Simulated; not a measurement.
## Geometry relaxation of PaSb$_{2}$ (part 1 of 3)

System: PaSb$_{2}$ (P-3m1, 3 atoms in the cell).
Method: DFT PBEsol, scalar-relativistic, plane waves, PAW, spin-polarised.

The structure was built on a prototype by a generator; it need not be a known phase. It belongs to a series of runs on one base structure; here: volume 42.746 Å³/atom. Figures and captions count atoms from 1; the log counts them from 0 in places.

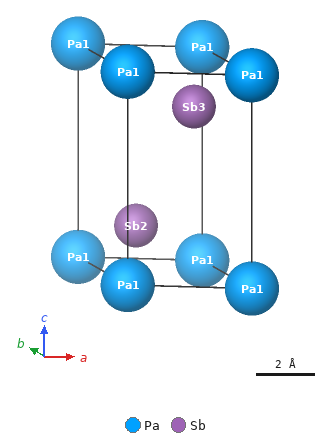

**Figure 1.** The input geometry (spheres-only view of the cell of the calculation, seen slightly off an axis; atoms are numbered from 1 in the order of the input).

Input file
```yaml
crystal:
  lattice:
    - [4.3816872657, 0.0, 0.0]
    - [-2.1908436328, 3.7946524835, 0.0]
    - [0.0, 0.0, 7.712628119]
  atoms:
    - { symbol: Pa, position: [0.0, 0.0, 0.0], spin: 0.23 }
    - { symbol: Sb, position: [0.3333333333, 0.6666666667, 0.196240738] }
    - { symbol: Sb, position: [0.6666666667, 0.3333333333, 0.803759262] }
basis:
  ecutwfc: 420
  ecutrho_ratio: 4
kpoints:
  mp_grid: { grid: [6, 6, 4] }
hamiltonian:
  xc: pbesol
scf:
  occupations: { method: gaussian, width: 0.05 }
output:
  forces: true
  stress: true
  eigenvalues: true
  populations: true
magnetization:
  spin_polarized: true
relax:
  f_tol: 0.04
  max_steps: 40
  cell: { stress_tol: 0.4, fix: [volume] }
```

Launched with:
```bash
dft run input.yaml --threads 4 --pin off --max-ram 4096MiB --backend cpu --events-out ev --progress --plain --runs-dir out
```

What the program printed
```
Warning: where an SCF of this run starts from atoms to list the orders of its open shells, Pa (site 0, from 0) starts with 1.24 μB on its 5f shell, in the place of the 0.23 μB that the deck gives it: an open f shell starts with all that it can hold by Hund's first rule. To start from spheres of the given moment, type scf.initial_density.shell_occupations: []
Pa: projections on atomic orbitals take those of the free atom [Xe 4f14 5d10] 5f2 6s2 6p6 6d1 7s2, of charge +0.00 (hamiltonian.pseudopotentials.projection_atoms); the dataset's partial waves leave at most 6.5e-5 of an orbital's norm unspanned inside its sphere
band count auto-derived: 31 (N_el = 43.0; filled up to band 22; 26 by the electrons, moments and atoms)
Engine: dft, aarch64-unknown-linux-gnu
Pseudopotentials: kind: paw
Pseudopotential: Pa, paw, valence charge 13, recommended cutoff 420 eV (normal), Pa.paw
Pseudopotential: Sb, paw, valence charge 15, recommended cutoff 420 eV (normal), Sb.paw
Functional definition: PBEsol
  exchange = pbesol_x
  correlation = pbesol_c
Crystal: 3 atoms, lattice volume = 128.238 Å³
Basis set: ecut = 420 eV, 2539 PW (Γ), exchange–correlation on 60×60×108 points (8 copies of the dense FFT grid, shifted against one another)
Bands: 31, of which v1, the nominal top of the filled ones, is band 22 counted from 1 (21 counted from 0)
Symmetry: 12 space group operations
Space group: P-3m1 (ITA 164), of the structure as read, at distance tolerance 5.0e-5 Å
Magnetic group: BNS 164.85 (UNI 1315), of the structure as read, at distance tolerance 5.0e-5 Å
k-points: 24 of 144
Non-local potential: Pa, projectors of the file, l = 0: 3, l = 1: 2, l = 2: 2, l = 3: 3
Non-local potential: Sb, projectors of the file, l = 0: 2, l = 1: 2, l = 2: 2, l = 3: 2
PAW form: soft (Blöchl's): semilocal exchange-correlation on the pseudo side does not see the compensation charge
PAW frozen core: Pa, regenerated for the run's functional, and the local potential with it (the file was generated under x = pbe(κ = 0.804, μ = 0.2195149727645171), c = pbe(β = 0.06672455060314922))
PAW frozen core: Sb, regenerated for the run's functional, and the local potential with it (the file was generated under x = pbe(κ = 0.804, μ = 0.2195149727645171), c = pbe(β = 0.06672455060314922))
PAW one-centre angular grid: Pa, 590 points (default); XC on 64 Gauss nodes
PAW one-centre angular grid: Sb, 590 points (default); XC on 64 Gauss nodes
Initial density: superposition of atomic densities (chi_scale 0.1, normalization cell)
Starting moments: Σ|m| = 0.23 μB on 1 of 3 sites
Initial wavefunctions: pseudopotential atomic-orbital guess
Functional: x = pbesol(κ = 0.804, μ = 0.12345679012345678), c = pbesol(β = 0.046)
SCF iter   1: F=—  HF=-26282.897963 eV  |F-HF|=—  |Δ(HF+E_count)|=         —  Δρ=3.07e-2 (↑3.07e-2 ↓2.20e-2)  dr2=2.63e0  dr2_m=6.32e-1  M=0.312 μB ∫|m|=0.312 μB  β_m=0.30  ethr=3.10e-3  ⟨swp⟩=6.2  Hψ=6923  notcnv=0
Mixer restart at iter 1: flushing history
preconditioner: auto → none  [metal: Δε(μ)=0.015 eV  Ē_g=4.989 eV  σ=0.050 eV  W_gap=0.17  n_scr=22 (ndim 8)  ℏωp=12.7 eV  f_vac=0.188  D(μ)=5.88/eV (n_scr^D=42)  sad-step TF]
SCF iter   2: F=—  HF=-26282.614894 eV  |F-HF|=—  |Δ(HF+E_count)|=   2.83e-1  Δρ=2.20e-2 (↑2.20e-2 ↓1.63e-2)  dr2=1.76e0  dr2_m=3.24e-1  M=0.300 μB ∫|m|=0.301 μB  β_m=0.65  ethr=3.10e-3  ⟨swp⟩=2.0  Hψ=2217  notcnv=0  defer=70
SCF iter   3: F=—  HF=-26282.263006 eV  |F-HF|=—  |Δ(HF+E_count)|=   3.52e-1  Δρ=5.10e-3 (↑4.71e-3 ↓5.10e-3)  dr2=7.04e-1  dr2_m=9.86e-4  M=0.300 μB ∫|m|=0.300 μB  β_m=0.51  ethr=3.10e-3  ⟨swp⟩=3.9  Hψ=3253  notcnv=0  defer=88
SCF iter   4: F=—  HF=-26282.128291 eV  |F-HF|=—  |Δ(HF+E_count)|=   1.35e-1  Δρ=1.26e-3 (↑1.15e-3 ↓1.26e-3)  dr2=1.42e-2  dr2_m=5.67e-5  M=0.293 μB ∫|m|=0.294 μB  β_m=0.49  ethr=1.64e-3  ⟨swp⟩=2.7  Hψ=2382  notcnv=0  defer=69
SCF iter   5: F=—  HF=-26282.131757 eV  |F-HF|=—  |Δ(HF+E_count)|=   3.47e-3  Δρ=5.25e-4 (↑4.91e-4 ↓5.25e-4)  dr2=1.70e-3  dr2_m=5.90e-5  M=0.300 μB ∫|m|=0.300 μB  β_m=0.55  ethr=3.31e-5  ⟨swp⟩=2.1  Hψ=2458  notcnv=0  defer=69
SCF iter   6: F=—  HF=-26282.133297 eV  |F-HF|=—  |Δ(HF+E_count)|=   1.54e-3  Δρ=2.32e-4 (↑2.32e-4 ↓2.32e-4)  dr2=2.89e-4  dr2_m=1.37e-5  M=0.309 μB ∫|m|=0.310 μB  β_m=0.63  ethr=3.95e-6  ⟨swp⟩=2.0  Hψ=1845  notcnv=0  defer=69
SCF iter   7: F=—  HF=-26282.134162 eV  |F-HF|=—  |Δ(HF+E_count)|=   8.65e-4  Δρ=1.69e-4 (↑1.69e-4 ↓1.03e-4)  dr2=6.99e-5  dr2_m=1.38e-5  M=0.324 μB ∫|m|=0.325 μB  β_m=0.82  ethr=6.72e-7  ⟨swp⟩=2.0  Hψ=2545  notcnv=0  defer=69
SCF iter   8: F=—  HF=-26282.134492 eV  |F-HF|=—  |Δ(HF+E_count)|=   3.30e-4  Δρ=1.49e-4 (↑1.49e-4 ↓9.10e-5)  dr2=1.92e-5  dr2_m=1.56e-5  M=0.343 μB ∫|m|=0.344 μB  β_m=0.91  ethr=1.63e-7  ⟨swp⟩=2.1  Hψ=2539  notcnv=0  defer=69
SCF iter   9: F=—  HF=-26282.134587 eV  |F-HF|=—  |Δ(HF+E_count)|=   9.53e-5  Δρ=6.56e-5 (↑4.35e-5 ↓6.56e-5)  dr2=6.35e-6  dr2_m=2.85e-6  M=0.379 μB ∫|m|=0.380 μB  β_m=0.95  ethr=4.46e-8  ⟨swp⟩=3.2  Hψ=2926  notcnv=0  defer=69
SCF iter  10: F=—  HF=-26282.134603 eV  |F-HF|=—  |Δ(HF+E_count)|=   1.64e-5  Δρ=3.82e-5 (↑3.56e-5 ↓3.82e-5)  dr2=3.20e-6  dr2_m=1.25e-6  M=0.387 μB ∫|m|=0.389 μB  β_m=0.89  ethr=1.48e-8  ⟨swp⟩=2.0  Hψ=2530  notcnv=0  defer=69
SCF iter  11: F=—  HF=-26282.134607 eV  |F-HF|=—  |Δ(HF+E_count)|=   3.88e-6  Δρ=1.74e-5 (↑1.34e-5 ↓1.74e-5)  dr2=3.28e-7  dr2_m=2.41e-7  M=0.393 μB ∫|m|=0.395 μB  β_m=0.88  ethr=7.43e-9  ⟨swp⟩=2.1  Hψ=2522  notcnv=0  defer=69
SCF iter  12: F=—  HF=-26282.134608 eV  |F-HF|=—  |Δ(HF+E_count)|=   1.11e-6  Δρ=5.04e-6 (↑5.04e-6 ↓2.16e-6)  dr2=7.38e-8  dr2_m=7.64e-9  M=0.399 μB ∫|m|=0.401 μB  β_m=0.87  ethr=7.63e-10  ⟨swp⟩=2.0  Hψ=2535  notcnv=0  defer=69
iter 13 did not close the SCF: its close was put off for a magnetic moment that had not settled (scf_convergence_deferred on its scf_iter line)
SCF iter  13: F=-26282.134608 eV  HF=-26282.134608 eV  |F-HF|=5.87e-8  |Δ(HF+E_count)|=   1.55e-7  Δρ=2.59e-6 (↑2.59e-6 ↓1.94e-6)  dr2=6.72e-8  dr2_m=1.14e-9  M=0.398 μB ∫|m|=0.400 μB  β_m=0.81  ethr=1.72e-10  ⟨swp⟩=10.2  Hψ=6669  notcnv=0
iter 14 did not close the SCF: its close was put off for a magnetic moment that had not settled (scf_convergence_deferred on its scf_iter line)
SCF iter  14: F=-26282.134608 eV  HF=-26282.134608 eV  |F-HF|=6.37e-8  |Δ(HF+E_count)|=   5.34e-9  Δρ=2.64e-6 (↑2.64e-6 ↓2.04e-6)  dr2=7.12e-8  dr2_m=3.48e-10  M=0.399 μB ∫|m|=0.400 μB  β_m=0.60  ethr=1.56e-10  ⟨swp⟩=2.4  Hψ=4489  notcnv=0
iter 15 did not close the SCF: its close was put off for a magnetic moment that had not settled (scf_convergence_deferred on its scf_iter line)
SCF iter  15: F=-26282.134608 eV  HF=-26282.134608 eV  |F-HF|=6.78e-9  |Δ(HF+E_count)|=   5.32e-9  Δρ=8.80e-7 (↑8.80e-7 ↓7.19e-7)  dr2=7.68e-9  dr2_m=5.34e-11  M=0.399 μB ∫|m|=0.401 μB  β_m=0.80  ethr=1.56e-10  ⟨swp⟩=2.0  Hψ=3998  notcnv=0
SCF iter  16: F=-26282.134608 eV  HF=-26282.134608 eV  |F-HF|=2.76e-10  |Δ(HF+E_count)|=  4.15e-10  Δρ=2.09e-7 (↑2.09e-7 ↓1.51e-7)  dr2=3.09e-10  dr2_m=2.84e-12  M=0.399 μB ∫|m|=0.401 μB  ethr=1.79e-11  ⟨swp⟩=1.9  Hψ=3465  notcnv=0
SCF 1 converged in 16 iterations: F = -26282.134608 eV  dr2 = 3.09e-10
  greatest PAW one-centre occupation: 0.996 electrons in one spin orbital (limit 2), on the Sb atom at site 2 (counted from 0), in its partial waves of l = 2
relax step   1: F+E_penalty+E_count = -26282.13460845 eV  Δ(F+E_penalty+E_count) = +0.000e0 eV  max|allowed force component| = 5.134e-1 eV/Å  Δτ_max = 0.0000 Å  P = +2.184 GPa  Ω = 128.238 Å³  fix = [volume]  reactions: volume +2.184 GPa  (16 SCF iters, dr2 threshold 1.00e-7 eV, accepted)
Basis set: ecut = 420 eV, 2527 PW (Γ), exchange–correlation on 60×60×108 points (8 copies of the dense FFT grid, shifted against one another)
Initial density: handed on by an earlier stage of this run
Starting moments: Σ|m| = 0.23 μB on 1 of 3 sites; this step starts from the density that it was given
Initial wavefunctions: those handed on with the density
iter 1 solved again at ethr=5.34e-4 eV; its pass at ethr=3.10e-3 eV (dr2=2.30e-1 eV) is discarded
SCF iter   1: F=—  HF=-26282.187727 eV  |F-HF|=—  |Δ(HF+E_count)|=         —  Δρ=3.39e-3 (↑3.39e-3 ↓3.34e-3)  dr2=2.35e-1  dr2_m=4.97e-4  M=0.447 μB ∫|m|=0.447 μB  β_m=0.30  ethr=5.34e-4  ⟨swp⟩=1.0  Hψ=8088  notcnv=0
preconditioner: auto → none  [metal: Δε(μ)=0.007 eV  Ē_g=4.449 eV  σ=0.050 eV  W_gap=0.08  n_scr=22 (ndim 8)  ℏωp=12.7 eV  f_vac=0.158  D(μ)=7.55/eV (n_scr^D=66)]
SCF iter   2: F=—  HF=-26282.162496 eV  |F-HF|=—  |Δ(HF+E_count)|=   2.52e-2  Δρ=2.18e-3 (↑2.18e-3 ↓1.59e-3)  dr2=4.82e-2  dr2_m=3.41e-4  M=0.444 μB ∫|m|=0.444 μB  β_m=0.26  ethr=5.34e-4  ⟨swp⟩=3.1  Hψ=2470  notcnv=0  defer=3
SCF iter   3: F=—  HF=-26282.154314 eV  |F-HF|=—  |Δ(HF+E_count)|=   8.18e-3  Δρ=1.37e-3 (↑1.37e-3 ↓1.10e-3)  dr2=4.03e-3  dr2_m=2.08e-4  M=0.448 μB ∫|m|=0.449 μB  β_m=0.48  ethr=1.12e-4  ⟨swp⟩=2.0  Hψ=2200  notcnv=0  defer=40
SCF iter   4: F=—  HF=-26282.155116 eV  |F-HF|=—  |Δ(HF+E_count)|=   8.02e-4  Δρ=2.70e-4 (↑2.70e-4 ↓2.63e-4)  dr2=1.82e-4  dr2_m=2.88e-5  M=0.459 μB ∫|m|=0.459 μB  β_m=0.49  ethr=9.37e-6  ⟨swp⟩=2.0  Hψ=1882  notcnv=0  defer=44
SCF iter   5: F=—  HF=-26282.155367 eV  |F-HF|=—  |Δ(HF+E_count)|=   2.51e-4  Δρ=1.59e-4 (↑9.65e-5 ↓1.59e-4)  dr2=5.95e-5  dr2_m=7.39e-6  M=0.462 μB ∫|m|=0.462 μB  β_m=0.63  ethr=4.24e-7  ⟨swp⟩=3.0  Hψ=2620  notcnv=0  defer=44
SCF iter   6: F=—  HF=-26282.155643 eV  |F-HF|=—  |Δ(HF+E_count)|=   2.76e-4  Δρ=7.26e-5 (↑4.48e-5 ↓7.26e-5)  dr2=1.94e-5  dr2_m=1.58e-6  M=0.466 μB ∫|m|=0.467 μB  β_m=0.74  ethr=1.38e-7  ⟨swp⟩=2.0  Hψ=2536  notcnv=0  defer=44
SCF iter   7: F=—  HF=-26282.155746 eV  |F-HF|=—  |Δ(HF+E_count)|=   1.03e-4  Δρ=3.64e-5 (↑3.00e-5 ↓3.64e-5)  dr2=8.83e-6  dr2_m=1.55e-7  M=0.469 μB ∫|m|=0.470 μB  β_m=0.87  ethr=4.51e-8  ⟨swp⟩=2.0  Hψ=2538  notcnv=0  defer=44
SCF iter   8: F=—  HF=-26282.155778 eV  |F-HF|=—  |Δ(HF+E_count)|=   3.20e-5  Δρ=7.53e-6 (↑7.53e-6 ↓6.86e-6)  dr2=2.84e-7  dr2_m=1.29e-8  M=0.471 μB ∫|m|=0.472 μB  β_m=0.81  ethr=2.05e-8  ⟨swp⟩=2.1  Hψ=2545  notcnv=0  defer=44
SCF iter   9: F=—  HF=-26282.155778 eV  |F-HF|=—  |Δ(HF+E_count)|=   2.22e-8  Δρ=4.88e-6 (↑4.88e-6 ↓2.39e-6)  dr2=9.78e-8  dr2_m=4.74e-9  M=0.471 μB ∫|m|=0.472 μB  β_m=0.88  ethr=6.60e-10  ⟨swp⟩=2.0  Hψ=2527  notcnv=0  defer=44
SCF iter  10: F=—  HF=-26282.155778 eV  |F-HF|=—  |Δ(HF+E_count)|=   2.53e-7  Δρ=2.30e-6 (↑2.30e-6 ↓1.75e-6)  dr2=1.12e-8  dr2_m=3.48e-9  M=0.471 μB ∫|m|=0.472 μB  β_m=0.89  ethr=2.28e-10  ⟨swp⟩=2.0  Hψ=2537  notcnv=0  defer=44
iter 11 did not close the SCF: its close was put off for a magnetic moment that had not settled (scf_convergence_deferred on its scf_iter line)
SCF iter  11: F=-26282.155778 eV  HF=-26282.155778 eV  |F-HF|=2.05e-7  |Δ(HF+E_count)|=   4.12e-8  Δρ=6.12e-6 (↑6.12e-6 ↓3.98e-6)  dr2=2.37e-7  dr2_m=2.49e-9  M=0.471 μB ∫|m|=0.471 μB  β_m=0.94  ethr=2.60e-11  ⟨swp⟩=4.1  Hψ=4949  notcnv=0
SCF iter  12: F=—  HF=-26282.155778 eV  |F-HF|=—  |Δ(HF+E_count)|=   2.98e-8  Δρ=1.28e-6 (↑1.28e-6 ↓5.96e-7)  dr2=1.32e-8  dr2_m=2.32e-10  M=0.471 μB ∫|m|=0.471 μB  β_m=0.80  ethr=2.60e-11  ⟨swp⟩=3.0  Hψ=2485  notcnv=0
iter 13 did not close the SCF: its close was put off for a magnetic moment that had not settled (scf_convergence_deferred on its scf_iter line)
SCF iter  13: F=-26282.155778 eV  HF=-26282.155778 eV  |F-HF|=7.12e-8  |Δ(HF+E_count)|=   1.75e-8  Δρ=2.92e-6 (↑2.92e-6 ↓2.41e-6)  dr2=7.98e-8  dr2_m=2.01e-10  M=0.470 μB ∫|m|=0.471 μB  β_m=0.77  ethr=2.60e-11  ⟨swp⟩=1.6  Hψ=4280  notcnv=0
SCF iter  14: F=-26282.155778 eV  HF=-26282.155778 eV  |F-HF|=1.86e-9  |Δ(HF+E_count)|=   6.47e-9  Δρ=4.85e-7 (↑4.85e-7 ↓3.92e-7)  dr2=2.09e-9  dr2_m=1.19e-11  M=0.470 μB ∫|m|=0.471 μB  ethr=2.60e-11  ⟨swp⟩=1.0  Hψ=3514  notcnv=0
SCF 2 converged in 14 iterations: F = -26282.155778 eV  dr2 = 2.09e-9
relax step   2: F+E_penalty+E_count = -26282.15577831 eV  Δ(F+E_penalty+E_count) = -2.117e-2 eV  max|allowed force component| = 4.049e-1 eV/Å  Δτ_max = 0.1950 Å  P = -2.511 GPa  Ω = 128.238 Å³  fix = [volume]  reactions: volume -2.511 GPa  (14 SCF iters, dr2 threshold 3.00e-7 eV, accepted)
Basis set: ecut = 420 eV, 2515 PW (Γ), exchange–correlation on 60×60×108 points (8 copies of the dense FFT grid, shifted against one another)
iter 1 solved again at ethr=8.49e-5 eV; its pass at ethr=3.10e-3 eV (dr2=3.65e-2 eV) is discarded
SCF iter   1: F=—  HF=-26282.200851 eV  |F-HF|=—  |Δ(HF+E_count)|=         —  Δρ=1.50e-3 (↑1.50e-3 ↓1.42e-3)  dr2=3.92e-2  dr2_m=8.83e-5  M=0.453 μB ∫|m|=0.455 μB  β_m=0.30  ethr=8.49e-5  ⟨swp⟩=1.8  Hψ=7080  notcnv=0
preconditioner: auto → none  [metal: Δε(μ)=0.009 eV  Ē_g=4.567 eV  σ=0.050 eV  W_gap=0.10  n_scr=22 (ndim 8)  ℏωp=12.7 eV  f_vac=0.180  D(μ)=6.33/eV (n_scr^D=66)]
SCF iter   2: F=—  HF=-26282.196417 eV  |F-HF|=—  |Δ(HF+E_count)|=   4.43e-3  Δρ=8.99e-4 (↑8.99e-4 ↓6.95e-4)  dr2=6.11e-3  dr2_m=5.35e-5  M=0.455 μB ∫|m|=0.456 μB  β_m=0.27  ethr=8.49e-5  ⟨swp⟩=2.1  Hψ=2225  notcnv=0
SCF iter   3: F=—  HF=-26282.195339 eV  |F-HF|=—  |Δ(HF+E_count)|=   1.08e-3  Δρ=5.93e-4 (↑5.93e-4 ↓4.96e-4)  dr2=8.40e-4  dr2_m=2.95e-5  M=0.455 μB ∫|m|=0.457 μB  β_m=0.48  ethr=1.42e-5  ⟨swp⟩=2.0  Hψ=2139  notcnv=0
SCF iter   4: F=—  HF=-26282.195535 eV  |F-HF|=—  |Δ(HF+E_count)|=   1.97e-4  Δρ=1.22e-4 (↑1.22e-4 ↓1.02e-4)  dr2=4.81e-5  dr2_m=2.66e-6  M=0.457 μB ∫|m|=0.459 μB  β_m=0.49  ethr=1.95e-6  ⟨swp⟩=2.0  Hψ=1797  notcnv=0
SCF iter   5: F=—  HF=-26282.195585 eV  |F-HF|=—  |Δ(HF+E_count)|=   5.00e-5  Δρ=7.14e-5 (↑7.14e-5 ↓3.92e-5)  dr2=1.01e-5  dr2_m=1.77e-6  M=0.459 μB ∫|m|=0.460 μB  β_m=0.65  ethr=1.12e-7  ⟨swp⟩=3.0  Hψ=2581  notcnv=0
SCF iter   6: F=—  HF=-26282.195638 eV  |F-HF|=—  |Δ(HF+E_count)|=   5.28e-5  Δρ=4.93e-5 (↑4.93e-5 ↓1.91e-5)  dr2=4.20e-6  dr2_m=1.05e-6  M=0.461 μB ∫|m|=0.463 μB  β_m=0.83  ethr=2.35e-8  ⟨swp⟩=2.0  Hψ=2537  notcnv=0
SCF iter   7: F=—  HF=-26282.195659 eV  |F-HF|=—  |Δ(HF+E_count)|=   2.09e-5  Δρ=2.98e-5 (↑2.98e-5 ↓1.36e-5)  dr2=1.60e-6  dr2_m=4.32e-7  M=0.464 μB ∫|m|=0.466 μB  β_m=0.91  ethr=9.76e-9  ⟨swp⟩=2.0  Hψ=2538  notcnv=0
SCF iter   8: F=—  HF=-26282.195662 eV  |F-HF|=—  |Δ(HF+E_count)|=   3.23e-6  Δρ=1.05e-5 (↑9.87e-6 ↓1.05e-5)  dr2=2.80e-7  dr2_m=7.34e-8  M=0.468 μB ∫|m|=0.469 μB  β_m=0.90  ethr=3.72e-9  ⟨swp⟩=2.1  Hψ=2545  notcnv=0
SCF iter   9: F=—  HF=-26282.195662 eV  |F-HF|=—  |Δ(HF+E_count)|=   6.05e-8  Δρ=7.84e-6 (↑4.51e-6 ↓7.84e-6)  dr2=2.15e-7  dr2_m=2.52e-8  M=0.469 μB ∫|m|=0.470 μB  β_m=0.95  ethr=6.52e-10  ⟨swp⟩=2.0  Hψ=2485  notcnv=0
SCF iter  10: F=—  HF=-26282.195663 eV  |F-HF|=—  |Δ(HF+E_count)|=   4.04e-7  Δρ=2.94e-6 (↑1.84e-6 ↓2.94e-6)  dr2=4.16e-8  dr2_m=3.36e-9  M=0.470 μB ∫|m|=0.471 μB  β_m=0.97  ethr=5.01e-10  ⟨swp⟩=2.0  Hψ=2533  notcnv=0
SCF iter  11: F=—  HF=-26282.195663 eV  |F-HF|=—  |Δ(HF+E_count)|=   5.83e-8  Δρ=1.61e-6 (↑1.61e-6 ↓1.16e-6)  dr2=1.17e-8  dr2_m=2.32e-10  M=0.470 μB ∫|m|=0.472 μB  β_m=0.85  ethr=9.68e-11  ⟨swp⟩=2.1  Hψ=2520  notcnv=0
iter 12 did not close the SCF: its close was put off for a magnetic moment that had not settled (scf_convergence_deferred on its scf_iter line)
SCF iter  12: F=-26282.195663 eV  HF=-26282.195663 eV  |F-HF|=4.30e-8  |Δ(HF+E_count)|=   2.86e-8  Δρ=2.29e-6 (↑2.29e-6 ↓1.81e-6)  dr2=4.81e-8  dr2_m=2.20e-10  M=0.470 μB ∫|m|=0.472 μB  β_m=0.80  ethr=2.72e-11  ⟨swp⟩=1.2  Hψ=4228  notcnv=0
SCF iter  13: F=-26282.195663 eV  HF=-26282.195663 eV  |F-HF|=3.70e-9  |Δ(HF+E_count)|=   3.64e-9  Δρ=6.49e-7 (↑6.49e-7 ↓4.86e-7)  dr2=4.11e-9  dr2_m=1.30e-11  M=0.470 μB ∫|m|=0.472 μB  ethr=2.72e-11  ⟨swp⟩=1.1  Hψ=3652  notcnv=0
the search or the solves at the SCF's close seem to have found levels that the self-consistency loop had missed (the run counts 3). By its estimate they hold under 1e-12 electrons; where the run keeps them, the occupations were computed again with them
SCF 3 converged in 13 iterations: F = -26282.195663 eV  dr2 = 4.11e-9
relax step   3: F+E_penalty+E_count = -26282.19566279 eV  Δ(F+E_penalty+E_count) = -3.988e-2 eV  max|allowed force component| = 6.338e-2 eV/Å  Δτ_max = 0.0829 Å  P = -0.832 GPa  Ω = 128.238 Å³  fix = [volume]  reactions: volume -0.832 GPa  (13 SCF iters, dr2 threshold 3.00e-7 eV, accepted)
Basis set: ecut = 420 eV, 2563 PW (Γ), exchange–correlation on 60×60×108 points (8 copies of the dense FFT grid, shifted against one another)
iter 1 solved again at ethr=4.06e-6 eV; its pass at ethr=3.10e-3 eV (dr2=1.75e-3 eV) is discarded
```

Timing: the PBEsol fixed-volume relaxation behind this (3 atoms in its input) took 21 s of wall time on 4 threads of Arm Neoverse V2, with a peak memory of 0.56 GiB. The host was shared, so the time is rough. The program was a development build.
